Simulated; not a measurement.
# Layer-resolved density of states of 2H-TaSSe bilayer

The density of states of 2H-TaSSe bilayer, projected onto the atoms of each layer (PBE-D3(BJ), 18 × 18 k-points in the plane). Symbols along the top name the layers, the dashed line is the Fermi level. The brightest or darkest 1 % of values share one colour.

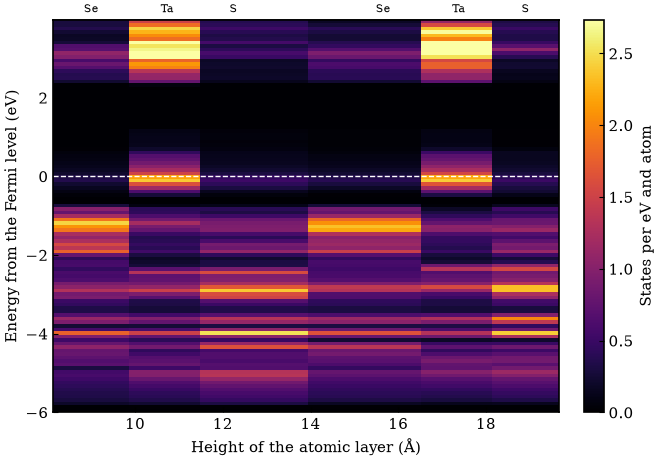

Within 1 eV of the Fermi level the Ta layers at 10.7 and 17.4 Å have the most states, 0.74 per eV and atom, and several layers, among them the Se one at 9.0 Å, the fewest, 0.19. Only some of the empty bands were computed, so the map stops below the last of them and may lack states near its top. Spin–orbit coupling is left out. Whether such a sheet can be made isn't tested here.

Measured cost: 39 s on 4 threads of Intel Xeon Platinum 8259CL at 2.50GHz (Skylake/Cascade Lake), shared host (SCF, bands and DOS, PBE-D3(BJ), TaSeS, 6 atoms, k-mesh 18×18×1, cutoff 420 eV).
